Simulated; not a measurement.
# Phonon-limited resistivity of Pd-Re-Pd stack of (100) layers, part 3 of 5

Wanted: the electron–phonon coupling λ, α²F(ω) and the phonon-limited resistivity of Pd-Re-Pd stack of (100) layers, on meshes from cheap to dear.

DFT PBE, scalar-relativistic, plane waves, PAW; PAW set soft_1.

So far, highest frequency, solved or plainly interpolated (cm⁻¹): step 5 (phonons: q 2×2×1, k 6×6×1) 203.

## Step 6: Phonons by linear response: q 3×3×1, k 9×9×1

An imaginary mode on so few k-points may come from the sampling, so the phonons are repeated with another q and k mesh.

Input file input.yaml:

```yaml
crystal:
  lattice:
    - [2.7393321626, 0.0, 0.0]
    - [0.0, 2.7393321626, 0.0]
    - [0.0, 0.0, 31.577680479]
  atoms:
    - { symbol: Pd, position: [0.0, 0.0, 0.1761399981] }
    - { symbol: Re, position: [0.5, 0.5, 0.2357494245] }
    - { symbol: Pd, position: [0.0, 0.0, 0.2953588509] }
  periodic: [true, true, false]
kpoints:
  mp_grid: { grid: [9, 9, 1] }
hamiltonian:
  xc: pbe
  pseudopotentials: { kind: paw, paw: { folder: soft_1 } }
scf:
  occupations: { method: methfessel_paxton, width: 0.2 }
output:
  eigenvalues: true
phonons:
  method: dfpt
  qmesh: [3, 3, 1]
  temperatures: { t_max: 1000, t_step: 50 }
  qpath:
    path: [[0.0, 0.0, 0.0], [0.0, 0.5, 0.0], [0.5, 0.5, 0.0], [0.0, 0.0, 0.0]]
    npoints: 10
```

Command:

```
> dft run input.yaml --threads 8 --pin off --max-ram 20480MiB --backend cpu --events-out ev --progress --plain --runs-dir out
```

Numbers of over 12 decimals in the logs are rounded to 6 here.

Output:

```text
[...]
Crystal: 3 atoms, lattice volume = 236.957 Å³
Basis set: ecut = 420 eV, 4733 PW (Γ), exchange–correlation on 40×40×432 points (8 copies of the dense FFT grid, shifted against one another)
Bands: 31, of which v1, the nominal top of the filled ones, is band 26 counted from 1 (25 counted from 0)
Symmetry: 16 space group operations
k-points: 15 of 81 (irreducible under 8 space group operations)
[...]
SCF iter   1: F=—  HF=-24820.886002 eV  |F-HF|=—  |Δ(HF+E_count)|=         —  Δρ=1.19e-1  dr2=8.19e1  ethr=3.10e-3  ⟨swp⟩=17.3  Hψ=8083  notcnv=0  defer=6
[...]
SCF iter  14: F=-24813.662458 eV  HF=-24813.662458 eV  |F-HF|=3.42e-10  |Δ(HF+E_count)|=   1.02e-8  S|Δr|=    0.00e0  Δρ=4.22e-8  dr2=4.66e-12  ethr=1.00e-12  ⟨swp⟩=25.7  Hψ=5437  notcnv=0
SCF 1 converged in 14 iterations: F = -24813.662458 eV  dr2 = 4.66e-12
[...]
SCF converged after 14 iterations
[...]
Free energy (F): -24813.662458 eV
[...]
Internal energy: -24813.663108 eV  (E = F + TS)
E sigma→0 (E₀):  -24813.662620 eV
Entropy (-TS):   0.000650 eV (0.217 meV/atom)
Fermi energy:    -4.393785 eV
[...]
--- Band table (eV; the first three rows and the last of 15) ---
  k-point 0: bands = [... 22 lower, -6.5228, -5.8623, -5.8040, -5.6854, -4.0915, -3.0603, -3.0603, -2.6615, ... 6 higher]
  k-point 1: bands = [... 22 lower, -6.5902, -5.9410, -5.8859, -5.7690, -4.1418, -3.6416, -2.9792, -2.4624, ... 6 higher]
  k-point 2: bands = [... 22 lower, -6.7927, -6.2704, -6.2581, -5.4203, -4.6321, -3.0684, -2.8563, -2.6339, ... 6 higher]
  k-point 14: bands = [... 22 lower, -4.9763, -4.9477, -4.3255, -3.1121, -1.3936, -1.1182, 0.7831, 2.6757, ... 6 higher]
  ° read free of the cell's end (the report's vacuum.weakly_bound_levels)
  °? not known for the slab's own: over its row's bound_up_to_ev there, or no deeper under its free states than its continued_xc_part_ev in size
[...]
ASR residual: 1.004e-4 → 0.000e0 eV/Å²; symmetrization residual: 2.426e-5 eV/Å²
[...]
ASR residual per site (eV/Å²): 5.40e-5 1.00e-4 4.09e-5
  Γ frequencies (cm⁻¹): 0.00 0.00 0.00 102.66 102.66 138.27 138.27 157.90 195.64
--- Phonons (arbitrary-q DFPT): 3 irreducible q on the 3×3×1 mesh ---
[...]
interpolated dispersion: 31 rows × 9 modes
[...]
zero-point energy: 0.075974 eV/cell   skipped modes (ω ≤ 0): 3   left out of the sums: 5.79e-4 of the cell's modes: C_V's classical limit lies that fraction below 3 k_B per atom; for a crystal, a wire or a layer, F and S can be off by more, and a phonons.interpolated_qmesh denser along its periods is the remedy for the sampling
```

The job ended after 1.7 min (8 threads of Arm Neoverse V2, shared host; peak memory 1.9 GiB).

This step gave:

* zero point energy: 0.07597 eV/cell
* share of imaginary modes in the plain interpolation between solved wavevectors: 0
* highest frequency, solved or plainly interpolated: 213.4 cm⁻¹

Solved on the 3×3×1 mesh alone; all other wavevectors are interpolated. The phonon branches at the labelled points (cm⁻¹):

```
point  branch 1  branch 2  branch 3  branch 4  branch 5  branch 6  branch 7  branch 8  branch 9
    Γ         0         0         0       103       103       138       138       158       196
    X        67        90        99       102       106       144       192       199       206
    M       114       114       119       138       149       203       203       213       213
    Γ         0         0         0       103       103       138       138       158       196
```

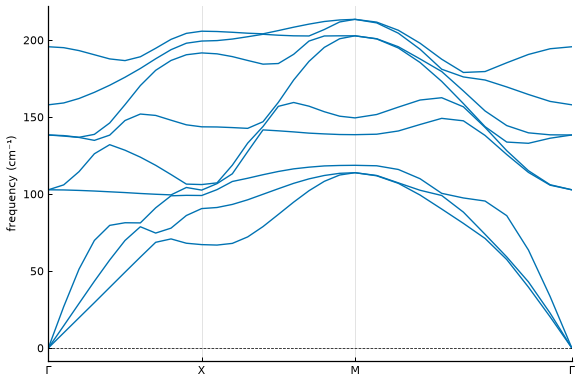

Phonon branches along the path.

Lowest modes at the softest wavevector of the mesh. The modes at q = (0.333, 0.000, 0.000) (shares of kinetic energy by element, %):

```
mode  frequency (cm⁻¹)  Pd %  Re %
   1              65.5    43    57
   2              76.0    47    53
   3              87.9    37    63
   4             100.0   100     0
   5             120.5    57    43
   6             151.7    88    12
```

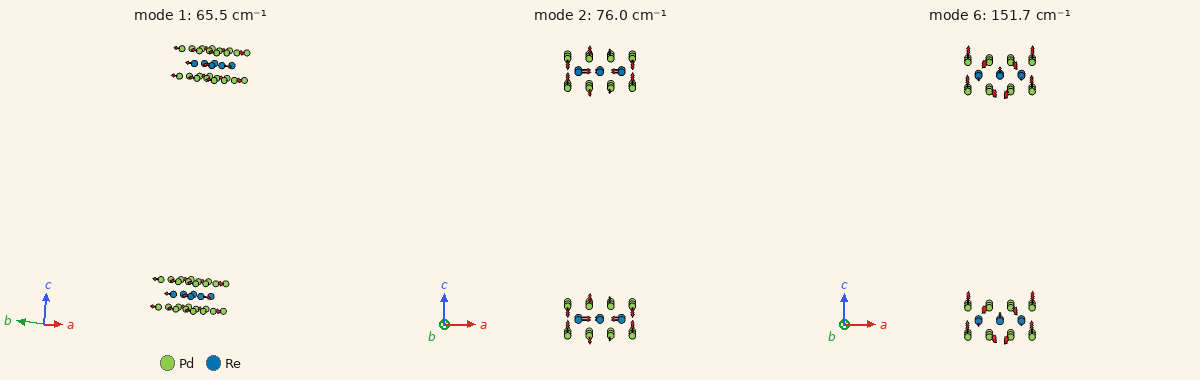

Displacement patterns of modes 1, 2 and 6 at q = (0.333, 0.000, 0.000); arrows are exaggerated. 3×2×2 cells are drawn. Some periodic images of atoms are drawn too.

Among the solved wavevectors the lowest mode, translations apart, is 65.5 cm⁻¹, so these are real on this k mesh. This mesh lacks the wavevector at which the coarser one was unstable.

## Step 7: Electron–phonon run: q 3×3×1, k 9×9×1, scattering 12×12×1

Phonons, couplings and the Boltzmann equation in one run.

Edit input.yaml of step 6 so:

```diff
@@ -26 +26,4 @@
     npoints: 10
+  electrical_resistivity:
+    mesh: [12, 12, 1]
+    temperatures: [20.0, 50.0, 77.0, 100.0, 150.0, 200.0, 300.0, 400.0, 600.0, 800.0]
```

Output:

```text
[...]
Crystal: 3 atoms, lattice volume = 236.957 Å³
Basis set: ecut = 420 eV, 4733 PW (Γ), exchange–correlation on 40×40×432 points (8 copies of the dense FFT grid, shifted against one another)
Bands: 31, of which v1, the nominal top of the filled ones, is band 26 counted from 1 (25 counted from 0)
Symmetry: 16 space group operations
k-points: 15 of 81 (irreducible under 8 space group operations)
[...]
SCF iter   1: F=—  HF=-24820.886002 eV  |F-HF|=—  |Δ(HF+E_count)|=         —  Δρ=1.19e-1  dr2=8.19e1  ethr=3.10e-3  ⟨swp⟩=17.3  Hψ=8083  notcnv=0  defer=6
[...]
SCF iter  14: F=-24813.662458 eV  HF=-24813.662458 eV  |F-HF|=3.42e-10  |Δ(HF+E_count)|=   1.02e-8  S|Δr|=    0.00e0  Δρ=4.22e-8  dr2=4.66e-12  ethr=1.00e-12  ⟨swp⟩=25.7  Hψ=5437  notcnv=0
SCF 1 converged in 14 iterations: F = -24813.662458 eV  dr2 = 4.66e-12
[...]
Bands: 36, of which v1, the nominal top of the filled ones, is band 26 counted from 1 (25 counted from 0)
k-points: 15 of 81
SCF iter   1: F=—  HF=-24820.886002 eV  |F-HF|=—  |Δ(HF+E_count)|=         —  Δρ=1.19e-1  dr2=8.19e1  ethr=3.10e-3  ⟨swp⟩=17.3  Hψ=4647  notcnv=0  defer=6
[...]
SCF iter  14: F=-24813.662458 eV  HF=-24813.662458 eV  |F-HF|=7.64e-11  |Δ(HF+E_count)|=   1.03e-8  S|Δr|=    0.00e0  Δρ=4.23e-8  dr2=4.67e-12  ethr=1.00e-12  ⟨swp⟩=4.0  Hψ=1869  notcnv=0
SCF 2 converged in 14 iterations: F = -24813.662458 eV  dr2 = 4.67e-12
[...]
SCF converged after 14 iterations
[...]
Free energy (F): -24813.662458 eV
[...]
Internal energy: -24813.663108 eV  (E = F + TS)
E sigma→0 (E₀):  -24813.662620 eV
Entropy (-TS):   0.000650 eV (0.217 meV/atom)
Fermi energy:    -4.393785 eV
[...]
--- Band table (eV; the first three rows and the last of 15) ---
  k-point 0: bands = [... 22 lower, -6.5228, -5.8623, -5.8040, -5.6854, -4.0915, -3.0603, -3.0603, -2.6615, ... 6 higher]
  k-point 1: bands = [... 22 lower, -6.5902, -5.9410, -5.8859, -5.7690, -4.1418, -3.6416, -2.9792, -2.4624, ... 6 higher]
  k-point 2: bands = [... 22 lower, -6.7927, -6.2704, -6.2581, -5.4203, -4.6321, -3.0684, -2.8563, -2.6339, ... 6 higher]
  k-point 14: bands = [... 22 lower, -4.9763, -4.9477, -4.3255, -3.1121, -1.3936, -1.1182, 0.7831, 2.6757, ... 6 higher]
  ° read free of the cell's end (the report's vacuum.weakly_bound_levels)
[...]
ASR residual: 8.446e-5 → 0.000e0 eV/Å²; symmetrization residual: 7.813e-7 eV/Å²
[...]
ASR residual per site (eV/Å²): 2.25e-5 8.45e-5 2.31e-5
  Γ frequencies (cm⁻¹): 0.00 0.00 0.00 102.66 102.66 138.27 138.27 157.90 195.64
--- Phonons (arbitrary-q DFPT): 3 irreducible q on the 3×3×1 mesh ---
[...]
interpolated dispersion: 31 rows × 9 modes
[...]
--- Electrical resistivity: potentials and phonons of a 3×3×1 supercell ---
  scattering by harmonic phonons alone, with no dipole-dipole term; scattering by other electrons, impurities, surfaces and spin disorder is left out, and so is spin–orbit coupling
  the resistivity is that of a variational response, whose dependence on the energy is improved iteratively
  tensors lie in the sheet's plane, the Hall coefficient along its normal; that, the resistivity and the plasma energy are of the whole cell, vacuum included; the cell is 31.578 Å high
  at the Fermi level of each mesh (of a tensor half of its trace):
           mesh   spin    states/(eV spin)  plasma energy (eV)         λ      λ_tr    ħω_log (meV)
        12×12×1                     1.5144              2.7502    0.4368    0.5023          12.607
          6×6×1                     2.1778              3.0983    0.6395    0.9491          12.611
          3×3×1                     1.9362              4.9663    0.5217    0.7768          13.220
  resistivity on the deck's mesh, µΩ·cm:
     T (K)       trace/2  mesh converged            xx            yy            zz    lowest order   relaxation time
     20.00     1.9996e-1              no     1.9996e-1     1.9996e-1      0.0000e0       4.1000e-1         2.0507e-1
     50.00      4.9952e0              no      4.9952e0      4.9952e0      0.0000e0        6.6031e0          4.9842e0
     77.00      1.2094e1              no      1.2094e1      1.2094e1      0.0000e0        1.4603e1          1.2163e1
    100.00      1.8367e1              no      1.8367e1      1.8367e1      0.0000e0        2.1573e1          1.8501e1
    150.00      3.1509e1              no      3.1509e1      3.1509e1      0.0000e0        3.6413e1          3.1764e1
    200.00      4.4131e1              no      4.4131e1      4.4131e1      0.0000e0        5.0990e1          4.4500e1
    300.00      6.9079e1              no      6.9079e1      6.9079e1      0.0000e0        8.0344e1          6.9660e1
    400.00      9.4401e1             yes      9.4401e1      9.4401e1      0.0000e0        1.1056e2          9.5133e1
    600.00      1.4631e2              no      1.4631e2      1.4631e2      0.0000e0        1.7366e2          1.4700e2
    800.00      1.9857e2              no      1.9857e2      1.9857e2      0.0000e0        2.3933e2          1.9853e2
  sheet resistance at 20 K: 0.6332 Ω
  mean free path at 20 K (of a tensor half of its trace): 2302 nm by what each carries, 1484 by the Fermi surface alone
  sheet resistance at 50 K: 15.82 Ω
[...]
Hall coefficient in a weak field at 50 K (along the normal): -7.574e-10 m³/C (as a tensor it moves by 41.3 % between the two finest meshes); by each state's relaxation time: -7.182e-10 m³/C; by a constant relaxation time: (none: it, or that of a finer mesh, parts from a neighbouring mesh's by over half of the finer one's)
  sheet resistance at 77 K: 38.30 Ω
[...]
sheet resistance at 100 K: 58.16 Ω
[...]
sheet resistance at 150 K: 99.78 Ω
[...]
sheet resistance at 200 K: 139.8 Ω
[...]
sheet resistance at 300 K: 218.8 Ω
[...]
sheet resistance at 400 K: 298.9 Ω
[...]
sheet resistance at 600 K: 463.3 Ω
[...]
sheet resistance at 800 K: 628.8 Ω
[...]
the resistivity times a path that all electrons share, by the Fermi surface of the deck's mesh alone (half of the trace): 2.968e-15 Ω·m²
  not converged in the mesh (λ; λ_tr; the resistivity at 20 K by 10.73 %; the resistivity at 50 K by 11.00 %; the resistivity at 77 K by 13.84 %; the resistivity at 100 K by 13.58 %; the resistivity at 150 K by 10.88 %; the resistivity at 200 K by 8.02 %; the resistivity at 300 K by 3.48 %; the resistivity at 600 K by 3.96 %; the resistivity at 800 K by 6.05 %): between neighbouring meshes, the two finest first, λ mo [...]
  vibrations of 9 cells: unjudged by the run; compare a larger repeat
  the changes of the potential over all sites missed a rigid shift's by 0.50 % (the site terms' by 0.00 %)
```

Elapsed: 2.2 min, on 8 threads; peak memory 3.1 GiB.

Numbers from this step:

- cell height: 31.58 Å
- sheet resistance 300K: 218.8 Ω/square, mean in the plane
- resistivity at 300 K: 69.08 μΩ cm, mean of the axes, of the whole cell with its vacuum
- coupling constant λ: 0.4368
- density of states at the Fermi level: 1.514 states/eV a spin and cell
- log mean phonon energy ħω_log: 12.61 meV
- transport coupling constant λ_tr: 0.5023, 0.5023, 0 (xx, yy, zz)
- Drude plasma energy: 2.75, 2.75, 0 eV (xx, yy, zz), of the whole cell with its vacuum
- second-moment phonon energy ħω₂: 14.47 meV, from the broadened α²F curve

The self-energy step met imaginary modes, so this run fell back to plain Fourier phonons and is not comparable with runs that kept it. By its own test the run is not converged in the mesh. λ = 0.437 and 219 Ω per square at 300 K. By the run's own test λ moves by 46 % between its two finest scattering meshes. A coarser mesh gave an imaginary mode at a wavevector that this mesh lacks.

(Continued in part 4 of 5.)

[Logs are printed without paths, hosts, clocks, repeated set-up lines and the standing remarks that a program may print on its own settings, such as how far it seeks lower states.]

[Hosts, paths, dates, database ids (printed as entryN), source tags and the programs' standing remarks are cut or masked in the printed files.]
